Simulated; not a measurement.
**C8H24Si9 (Si9C8 zinc blende off sphere): density, localisation and related maps**

```json
{"atom": "C", "x (Å)": "-1.4817", "y (Å)": "-2.2274", "z (Å)": "2.4322"}
{"atom": "C", "x (Å)": "1.0222", "y (Å)": "-2.3423", "z (Å)": "-0.0892"}
{"atom": "C", "x (Å)": "-1.2783", "y (Å)": "2.0362", "z (Å)": "-2.1564"}
{"atom": "C", "x (Å)": "0.9071", "y (Å)": "-0.1000", "z (Å)": "-2.1880"}
{"atom": "C", "x (Å)": "-1.2749", "y (Å)": "-0.1999", "z (Å)": "0.0063"}
{"atom": "C", "x (Å)": "0.9109", "y (Å)": "-0.2366", "z (Å)": "2.1892"}
{"atom": "C", "x (Å)": "0.8853", "y (Å)": "2.0262", "z (Å)": "0.0095"}
{"atom": "C", "x (Å)": "3.1139", "y (Å)": "-0.1288", "z (Å)": "0.0253"}
{"atom": "Si", "x (Å)": "-2.4203", "y (Å)": "-1.2540", "z (Å)": "1.1008"}
{"atom": "Si", "x (Å)": "-2.3724", "y (Å)": "0.9140", "z (Å)": "-1.0826"}
{"atom": "Si", "x (Å)": "-0.1546", "y (Å)": "-1.2638", "z (Å)": "-1.1156"}
{"atom": "Si", "x (Å)": "-0.1725", "y (Å)": "-1.2377", "z (Å)": "3.3829"}
{"atom": "Si", "x (Å)": "2.0611", "y (Å)": "-1.2867", "z (Å)": "1.0975"}
{"atom": "Si", "x (Å)": "-0.1815", "y (Å)": "0.9869", "z (Å)": "-3.2975"}
{"atom": "Si", "x (Å)": "-0.2121", "y (Å)": "3.1546", "z (Å)": "-1.0515"}
{"atom": "Si", "x (Å)": "2.0311", "y (Å)": "0.9669", "z (Å)": "-1.0808"}
{"atom": "Si", "x (Å)": "-0.1732", "y (Å)": "0.8963", "z (Å)": "1.1138"}
{"atom": "H", "x (Å)": "-2.2269", "y (Å)": "-2.6203", "z (Å)": "3.1576"}
{"atom": "H", "x (Å)": "-1.0027", "y (Å)": "-3.1146", "z (Å)": "1.9670"}
{"atom": "H", "x (Å)": "1.7068", "y (Å)": "-2.8660", "z (Å)": "-0.7930"}
{"atom": "H", "x (Å)": "0.4657", "y (Å)": "-3.1350", "z (Å)": "0.4525"}
{"atom": "H", "x (Å)": "-1.9438", "y (Å)": "2.6746", "z (Å)": "-2.7804"}
{"atom": "H", "x (Å)": "1.5512", "y (Å)": "-0.7338", "z (Å)": "-2.8404"}
{"atom": "H", "x (Å)": "1.5609", "y (Å)": "0.4162", "z (Å)": "2.8181"}
{"atom": "H", "x (Å)": "1.5132", "y (Å)": "2.6647", "z (Å)": "0.6727"}
{"atom": "H", "x (Å)": "3.8066", "y (Å)": "-0.7290", "z (Å)": "-0.6051"}
{"atom": "H", "x (Å)": "3.7484", "y (Å)": "0.5198", "z (Å)": "0.6685"}
{"atom": "H", "x (Å)": "-3.2072", "y (Å)": "-2.2050", "z (Å)": "0.2322"}
{"atom": "H", "x (Å)": "-3.4000", "y (Å)": "-0.3355", "z (Å)": "1.7878"}
{"atom": "H", "x (Å)": "-3.2563", "y (Å)": "0.0580", "z (Å)": "-1.9565"}
{"atom": "H", "x (Å)": "-3.2630", "y (Å)": "1.7561", "z (Å)": "-0.2029"}
{"atom": "H", "x (Å)": "-1.0259", "y (Å)": "-2.1255", "z (Å)": "-1.9987"}
{"atom": "H", "x (Å)": "0.6799", "y (Å)": "-2.1705", "z (Å)": "4.2087"}
{"atom": "H", "x (Å)": "-0.8702", "y (Å)": "-0.2910", "z (Å)": "4.3270"}
{"atom": "H", "x (Å)": "2.9348", "y (Å)": "-2.1584", "z (Å)": "1.9682"}
{"atom": "H", "x (Å)": "-1.0364", "y (Å)": "0.1303", "z (Å)": "-4.1991"}
{"atom": "H", "x (Å)": "0.6684", "y (Å)": "1.8760", "z (Å)": "-4.1720"}
{"atom": "H", "x (Å)": "0.6387", "y (Å)": "4.0710", "z (Å)": "-1.8963"}
{"atom": "H", "x (Å)": "-1.0905", "y (Å)": "4.0139", "z (Å)": "-0.1755"}
{"atom": "H", "x (Å)": "2.8946", "y (Å)": "1.8601", "z (Å)": "-1.9402"}
{"atom": "H", "x (Å)": "-1.0566", "y (Å)": "1.7401", "z (Å)": "2.0038"}
```

Geometry: PBE-D4/def2-SVP; not at a stationary point (largest force 0.5 eV/Å).

Level of theory: RKS PBE0-D4/def2-TZVP.

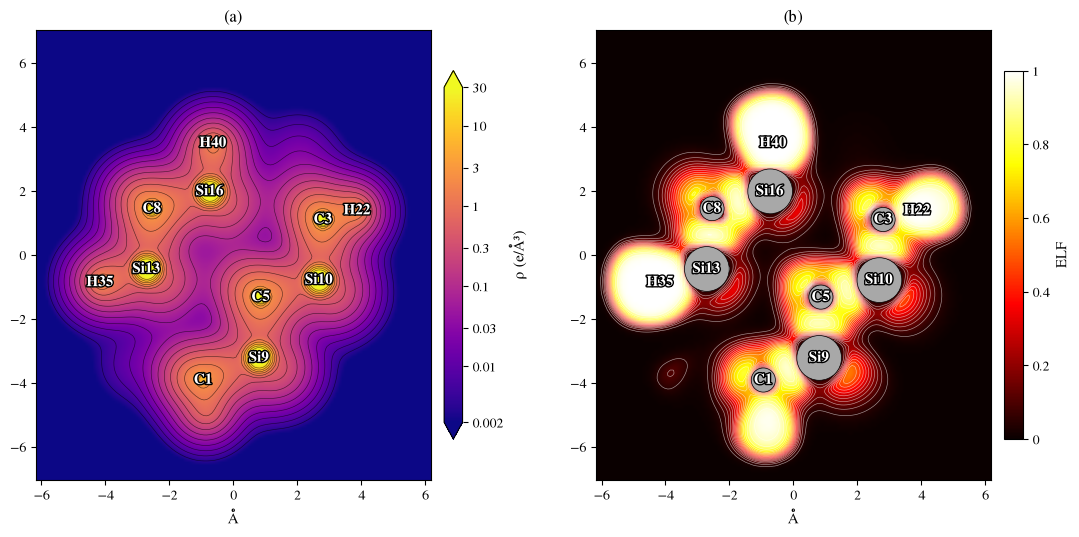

Figure 1. (a) electron density; (b) ELF on the plane of atoms Si9, C5 and Si10. Grey discs cover the atomic cores in the ELF map.

> What do the fields say about this system?

The plane passes through C, Si and H nuclei.
C–Si (1.90 Å): ρ at the midpoint is about 0.91 e/Å³; the ELF peaks at about 0.95 between the atoms; a shared electron pair.
C–H (1.11 Å): ρ is about 1.8 e/Å³ halfway; the ELF climbs to about 1 towards the hydrogen, as it does in any bond to H: a covalent bond by its length.
Si–H (1.51 Å): ρ at the midpoint is about 0.79 e/Å³; the ELF climbs to about 1 towards the hydrogen.

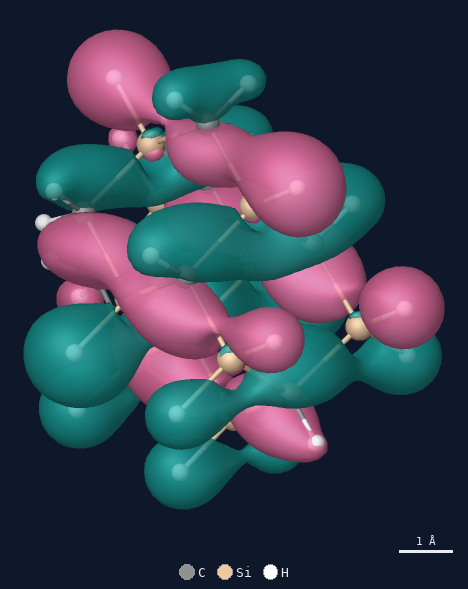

Figure 2. The HOMO−1 at ±0.05 Å⁻³ᐟ² (teal and pink are the two phases), seen at an oblique angle.

> Where does this orbital lie, and at what energy?

No atom holds more than about 10 % of it (Hirshfeld); by element the shares are C 40 %, Si 35 % and H 25 %. Its energy is −7.83 eV.

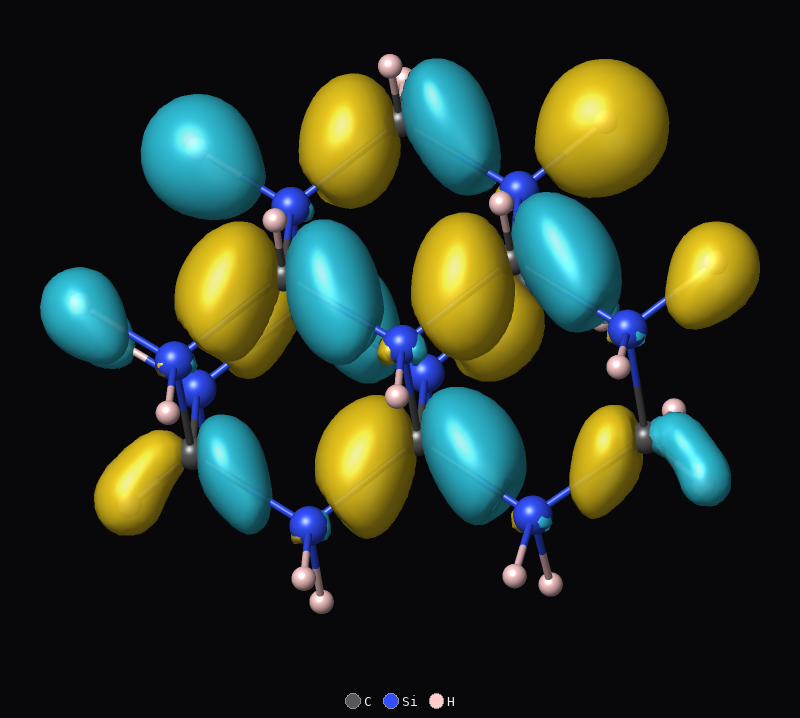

Figure 3. The HOMO at ±0.08 Å⁻³ᐟ² (yellow and cyan are the two phases), seen at a tilt.

> Where does this orbital lie, and at what energy?

No atom holds more than about 10 % of it (Hirshfeld); by element the shares are C 45 %, Si 35 % and H 20 %. Its energy is −7.56 eV.

Cost: the PBE0-D4/def2-TZVP single point behind this (41 atoms in its input) took 7 s (wall time) on one NVIDIA H100 GPU, with 2 threads of AMD EPYC 7R13. The command was `dft run in.yaml --threads 2 --pin off --events-out ev --progress --plain --max-ram 22528MiB --backend cuda --devices 0, --max-vram 18GiB`. The host and GPU were shared with other jobs. The program was a development build.
